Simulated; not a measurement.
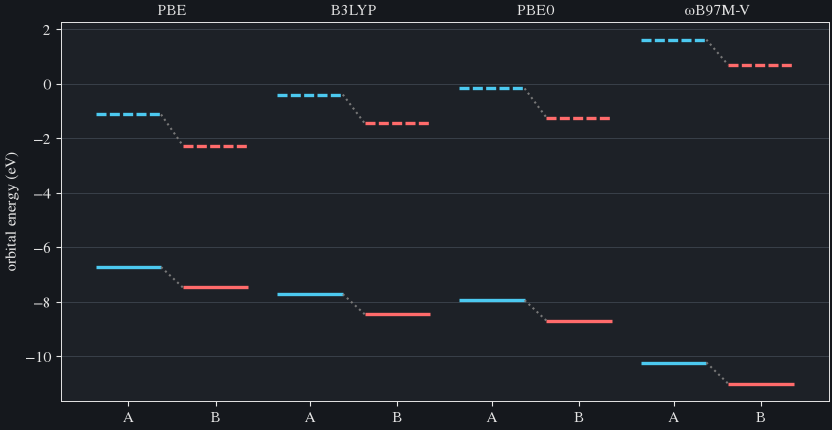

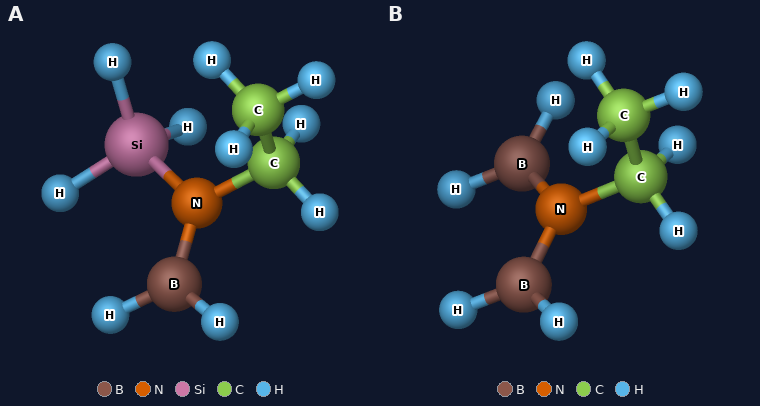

One change: A, C₂H₁₀BNSi (SMILES BN([SiH3])CC), becomes B, C₂H₉B₂N (SMILES BN(B)CC). SiH₃ on N is replaced by BH₂. HOMO (solid) and LUMO (dashed) computed in def2-TZVPP at PBE0-D4/def2-TZVP geometries, both minima by their frequencies, gas phase. Empty levels above zero depend strongly on the basis.

Question: What does the change do to HOMO and LUMO?

Answer: PBE: the HOMO falls by 0.75 eV, the LUMO falls by 1.14 eV, and the separation goes from 5.60 to 5.21 eV. B3LYP: the HOMO falls by 0.73 eV, the LUMO falls by 1.05 eV, and the separation goes from 7.32 to 7.01 eV. PBE0: the HOMO falls by 0.75 eV, the LUMO falls by 1.07 eV, and the separation goes from 7.77 to 7.45 eV. ωB97M-V: the HOMO falls by 0.77 eV, the LUMO falls by 0.92 eV, and the separation goes from 11.85 to 11.70 eV.

Question: Do the functionals agree on the effect?

Answer: They agree on the direction for both levels; the HOMO shift lies between −0.77 and −0.73 eV and the LUMO shift between −1.14 and −0.92 eV, while the separations themselves differ by up to 6.5 eV between functionals.

Caveats: one conformer of each flexible molecule.
